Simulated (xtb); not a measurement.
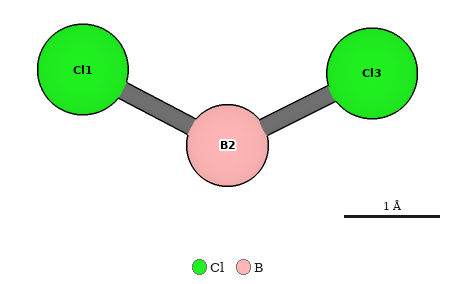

The starting structure (ball-and-stick view, seen at a tilt; atoms are numbered from 1 in the order of the input). Bond lengths as drawn: B–Cl 1.72 Å.

## BCl$_{2}$: geometry relaxation (part 1 of 3)

System: BCl$_{2}$, multiplicity 2.
Method: GFN2-xTB (xtb 6.7.1).

The geometry comes from this level: PBE0-D4/def2-TZVP.

## Input (geom.xyz)
```
3

Cl     0.37150    -1.52560     0.03000
B     -0.46390    -0.05030    -0.25690
Cl     0.08150     1.51110     0.21370
```

## File .CHRG
```
0
```

## File .UHF
```
1
```

Run on 1 thread of Intel Xeon @ 2.90GHz (Ice Lake), 64 GiB of memory available, shared host.

Launched with:
```bash
xtb --ohess vtight --gfn 2 --parallel 1 -- geom.xyz > run.log 2> xtb.err
```

## What the program printed
```
* xtb version 6.7.1
   ID    Z sym.   atoms
    1   17 Cl     1, 3
    2    5 B      2

           -------------------------------------------------
          |                Calculation Setup                |
           -------------------------------------------------

          program call               : xtb --ohess vtight --gfn 2 --parallel 1 -- geom.xyz
          coordinate file            : geom.xyz
          omp threads                :                     1

           -------------------------------------------------
          |                 G F N 2 - x T B                 |
           -------------------------------------------------

      * Hamiltonian:
        H0-scaling (s, p, d)           1.850000    2.230000    2.230000
        zeta-weighting                 0.500000
      * Dispersion:
        s8                             2.700000
        a1                             0.520000
        a2                             5.000000
        s9                             5.000000
      * Repulsion:
        kExp                           1.500000    1.000000
        rExp                           1.000000
      * Coulomb:
        alpha                          2.000000
        third order                    shell-resolved
        anisotropic                    true
        a3                             3.000000
        a5                             4.000000
        cn-shift                       1.200000
        cn-exp                         4.000000
        max-rad                        5.000000

          ...................................................
          :                      SETUP                      :
          :.................................................:
          :  # basis functions                  24          :
          :  # atomic orbitals                  22          :
          :  # shells                            8          :
          :  # electrons                        17          :
          :  max. iterations                   250          :
          :  Hamiltonian                  GFN2-xTB          :
          :  restarted?                      false          :
          :  GBSA solvation                  false          :
          :  PC potential                    false          :
          :  electronic temp.          300.0000000     K    :
          :  accuracy                    1.0000000          :
          :  -> integral cutoff          0.2500000E+02      :
          :  -> integral neglect         0.1000000E-07      :
          :  -> SCF convergence          0.1000000E-05 Eh   :
          :  -> wf. convergence          0.1000000E-03 e    :
          :  Broyden damping             0.4000000          :
          :  net charge                          0          :
          :  unpaired electrons                  1          :
          ...................................................

 iter      E             dE          RMSdq      gap      omega  full diag
   1    -10.2700034 -0.102700E+02  0.964E+00    1.12       0.0  T
   2    -10.3059586 -0.359552E-01  0.650E+00    1.26       1.0  T
   3    -10.3018808  0.407785E-02  0.310E+00    1.50       1.0  T
   4    -10.3203194 -0.184386E-01  0.905E-01    1.74       1.0  T
   5    -10.3123601  0.795932E-02  0.170E+00    1.76       1.0  T
   6    -10.3205189 -0.815881E-02  0.735E-01    1.68       1.0  T
   7    -10.3222674 -0.174855E-02  0.154E-01    1.70       1.0  T
   8    -10.3223100 -0.426060E-04  0.110E-01    1.71       1.0  T
   9    -10.3223468 -0.367763E-04  0.283E-02    1.71       2.0  T
  10    -10.3223489 -0.212609E-05  0.113E-02    1.71       5.1  T
  11    -10.3223494 -0.498021E-06  0.255E-03    1.71      22.6  T
  12    -10.3223495 -0.210572E-07  0.533E-04    1.71     108.4  T
  13    -10.3223495 -0.775731E-09  0.346E-04    1.71     166.8  T

   *** convergence criteria satisfied after 13 iterations ***

         #    Occupation            Energy/Eh            Energy/eV
      -------------------------------------------------------------
         1        2.0000           -1.0672942             -29.0426
       ...           ...                  ...                  ...
         3        2.0000           -0.5314146             -14.4605
         4        2.0000           -0.4969548             -13.5228
         5        2.0000           -0.4809371             -13.0870
         6        2.0000           -0.4776169             -12.9966
         7        2.0000           -0.4499565             -12.2439
         8        2.0000           -0.4436260             -12.0717
         9        1.0000           -0.3285843              -8.9412 (HOMO)
        10                         -0.2656881              -7.2297 (LUMO)
        11                         -0.0673398              -1.8324
        12                         -0.0448401              -1.2202
        13                         -0.0004657              -0.0127
        14                         -0.0000575              -0.0016
       ...                                ...                  ...
        22                          0.3595066               9.7827
      -------------------------------------------------------------
                  HL-Gap            0.0628962 Eh            1.7115 eV
             Fermi-level           -0.3416207 Eh           -9.2960 eV

 SCC (total)                   0 d,  0 h,  0 min,  0.003 sec
 SCC setup                      ...        0 min,  0.000 sec (  2.334%)
 Dispersion                     ...        0 min,  0.000 sec (  0.515%)
 classical contributions        ...        0 min,  0.000 sec (  0.325%)
 integral evaluation            ...        0 min,  0.000 sec ( 14.831%)
 iterations                     ...        0 min,  0.002 sec ( 59.648%)
 molecular gradient             ...        0 min,  0.001 sec ( 19.959%)
 printout                       ...        0 min,  0.000 sec (  2.091%)

         :::::::::::::::::::::::::::::::::::::::::::::::::::::
         ::                     SUMMARY                     ::
         :::::::::::::::::::::::::::::::::::::::::::::::::::::
         :: total energy             -10.308517946106 Eh    ::
         :: gradient norm              0.017589941153 Eh/a0 ::
         :: HOMO-LUMO gap              1.711492274321 eV    ::
         ::.................................................::
         :: SCC energy               -10.322349458736 Eh    ::
         :: -> isotropic ES            0.022690197334 Eh    ::
         :: -> anisotropic ES         -0.000486303538 Eh    ::
         :: -> anisotropic XC         -0.001505260957 Eh    ::
         :: -> dispersion             -0.001665309405 Eh    ::
         :: repulsion energy           0.013831512631 Eh    ::
         :: add. restraining           0.000000000000 Eh    ::
         :: total charge               0.000000000000 e     ::
         :::::::::::::::::::::::::::::::::::::::::::::::::::::

      -----------------------------------------------------------
     |                   =====================                   |
     |                        A N C O P T                        |
     |                   =====================                   |
     |               Approximate Normal Coordinate               |
     |                Rational Function Optimizer                |
      -----------------------------------------------------------
      -----------------------------------------------------------
     |                   =====================                   |
     |                        A N C O P T                        |
     |                   =====================                   |
     |               Approximate Normal Coordinate               |
     |                Rational Function Optimizer                |
      -----------------------------------------------------------

          ...................................................
          :                      SETUP                      :
          :.................................................:
          :   optimization level         verytight          :
          :   max. optcycles                   200          :
          :   ANC micro-cycles                  20          :
          :   degrees of freedom                 3          :
          :.................................................:
          :   RF solver                   davidson          :
          :   write xtbopt.log                true          :
          :   linear?                        false          :
          :   energy convergence         0.1000000E-06 Eh   :
          :   grad. convergence          0.2000000E-03 Eh/α :
          :   maxmium RF displ.          1.0000000          :
          :   Hlow (freq-cutoff)         0.1000000E-01      :
          :   Hmax (freq-cutoff)         5.0000000          :
          :   S6 in model hess.         20.0000000          :
          ...................................................

generating ANC from exact Hessian ...
Using Lindh-Hessian (1995)
 Shifting diagonal of input Hessian by    0.0000000000000000
 Lowest  eigenvalues of input Hessian
    0.000000    0.000000    0.000000    0.000000    0.000000    0.000000
    0.084728    0.771534    1.365816
 Highest eigenvalues
    0.000000    0.000000    0.000000    0.084728    0.771534    1.365816

........................................................................
.............................. CYCLE    1 ..............................
........................................................................

 iter      E             dE          RMSdq      gap      omega  full diag
   1    -10.3223495 -0.103223E+02  0.629E-05    1.71       0.0  T
   2    -10.3223495 -0.477307E-11  0.517E-05    1.71    1117.5  T
   3    -10.3223495 -0.568967E-11  0.203E-05    1.71    2849.1  T
     SCC iter.                  ...        0 min,  0.001 sec
     gradient                   ...        0 min,  0.001 sec
 * total energy  :   -10.3085179 Eh     change       -0.6013146E-10 Eh
   gradient norm :     0.0175892 Eh/α   predicted     0.0000000E+00 (-100.00%)
   displ. norm   :     0.0950819 α      lambda       -0.1058471E-02
   maximum displ.:     0.0928905 α      in ANC's #1, #2, #3, ...

........................................................................
.............................. CYCLE    2 ..............................
........................................................................

 iter      E             dE          RMSdq      gap      omega  full diag
   1    -10.3243730 -0.103244E+02  0.226E-01    1.82       0.0  T
   2    -10.3243753 -0.230491E-05  0.143E-01    1.81       1.0  T
   3    -10.3243767 -0.141802E-05  0.437E-02    1.81       1.3  T
   4    -10.3243785 -0.179753E-05  0.321E-02    1.81       1.8  T
   5    -10.3243792 -0.722610E-06  0.287E-03    1.81      20.1  T
   6    -10.3243792 -0.437655E-08  0.110E-03    1.81      52.3  T
   7    -10.3243792 -0.640624E-09  0.289E-04    1.81     199.9  T
   8    -10.3243792 -0.469509E-10  0.125E-04    1.81     462.6  T
     SCC iter.                  ...        0 min,  0.001 sec
     gradient                   ...        0 min,  0.001 sec
 * total energy  :   -10.3092219 Eh     change       -0.7039858E-03 Eh
   gradient norm :     0.0096440 Eh/α   predicted    -0.5340206E-03 ( -24.14%)
   displ. norm   :     0.0395397 α      lambda       -0.2422200E-03
   maximum displ.:     0.0342675 α      in ANC's #1, #2, #3, ...

........................................................................
.............................. CYCLE    3 ..............................
........................................................................

 iter      E             dE          RMSdq      gap      omega  full diag
   1    -10.3257148 -0.103257E+02  0.153E-01    1.85       0.0  T
   2    -10.3257160 -0.115093E-05  0.960E-02    1.85       1.0  T
   3    -10.3257165 -0.506802E-06  0.286E-02    1.85       2.0  T
   4    -10.3257173 -0.773619E-06  0.223E-02    1.85       2.6  T
   5    -10.3257176 -0.376058E-06  0.685E-03    1.85       8.4  T
   6    -10.3257177 -0.293056E-07  0.652E-04    1.85      88.5  T
   7    -10.3257177 -0.138421E-09  0.454E-04    1.85     127.1  T
     SCC iter.                  ...        0 min,  0.001 sec
     gradient                   ...        0 min,  0.001 sec
 * total energy  :   -10.3093572 Eh     change       -0.1352801E-03 Eh
   gradient norm :     0.0028820 Eh/α   predicted    -0.1212994E-03 ( -10.33%)
   displ. norm   :     0.0079396 α      lambda       -0.2053230E-04
   maximum displ.:     0.0058293 α      in ANC's #2, #1, #3, ...

........................................................................
.............................. CYCLE    4 ..............................
........................................................................

 iter      E             dE          RMSdq      gap      omega  full diag
   1    -10.3260730 -0.103261E+02  0.450E-02    1.84       0.0  T
   2    -10.3260732 -0.225988E-06  0.252E-02    1.84       2.3  T
   3    -10.3260731  0.163217E-06  0.135E-02    1.84       4.3  T
   4    -10.3260734 -0.332931E-06  0.584E-03    1.84       9.9  T
   5    -10.3260734 -0.221200E-07  0.253E-03    1.84      22.8  T
   6    -10.3260734 -0.440843E-08  0.139E-04    1.84     416.1  T
   7    -10.3260734 -0.867750E-11  0.887E-05    1.84     650.6  T
     SCC iter.                  ...        0 min,  0.001 sec
     gradient                   ...        0 min,  0.001 sec
 * total energy  :   -10.3093704 Eh     change       -0.1322658E-04 Eh
   gradient norm :     0.0007557 Eh/α   predicted    -0.1026714E-04 ( -22.37%)
   displ. norm   :     0.0083138 α      lambda       -0.3260211E-05
   maximum displ.:     0.0078868 α      in ANC's #1, #2, #3, ...

........................................................................
.............................. CYCLE    5 ..............................
........................................................................

 iter      E             dE          RMSdq      gap      omega  full diag
   1    -10.3262192 -0.103262E+02  0.264E-02    1.83       0.0  T
   2    -10.3262193 -0.983232E-07  0.139E-02    1.83       4.1  T
   3    -10.3262193  0.503019E-07  0.849E-03    1.83       6.8  T
   4    -10.3262194 -0.122699E-06  0.314E-03    1.83      18.4  T
   5    -10.3262194 -0.608380E-08  0.134E-03    1.83      43.2  T
   6    -10.3262194 -0.126854E-08  0.701E-05    1.83     824.0  T
   7    -10.3262194 -0.214406E-11  0.389E-05    1.83    1485.3  T
     SCC iter.                  ...        0 min,  0.001 sec
     gradient                   ...        0 min,  0.001 sec
 * total energy  :   -10.3093717 Eh     change       -0.1308624E-05 Eh
   gradient norm :     0.0003826 Eh/α   predicted    -0.1629498E-05 (  24.52%)
   displ. norm   :     0.0024722 α      lambda       -0.4835607E-06
   maximum displ.:     0.0022782 α      in ANC's #1, #2, #3, ...

........................................................................
.............................. CYCLE    6 ..............................
........................................................................

 iter      E             dE          RMSdq      gap      omega  full diag
   1    -10.3261658 -0.103262E+02  0.882E-03    1.84       0.0  T
   2    -10.3261658 -0.105516E-07  0.469E-03    1.84      12.3  T
   3    -10.3261658  0.577720E-08  0.278E-03    1.84      20.7  T
   4    -10.3261658 -0.134666E-07  0.105E-03    1.84      54.7  T
   5    -10.3261658 -0.693003E-09  0.453E-04    1.84     127.5  T
   6    -10.3261658 -0.148125E-09  0.180E-05    1.84    3199.3  T
     SCC iter.                  ...        0 min,  0.001 sec
     gradient                   ...        0 min,  0.001 sec
 * total energy  :   -10.3093721 Eh     change       -0.3602976E-06 Eh
   gradient norm :     0.0000150 Eh/α   predicted    -0.2404625E-06 ( -33.26%)
   displ. norm   :     0.0001232 α      lambda       -0.3303603E-08
   maximum displ.:     0.0001104 α      in ANC's #1, #2, #3, ...

........................................................................
.............................. CYCLE    7 ..............................
........................................................................
```

Time and hardware: the xtb run behind this (3 atoms in its input) took 0.09 s (wall time) on one thread of Intel Xeon Platinum 8375C (Ice Lake). The machine was shared, so the time is rough.
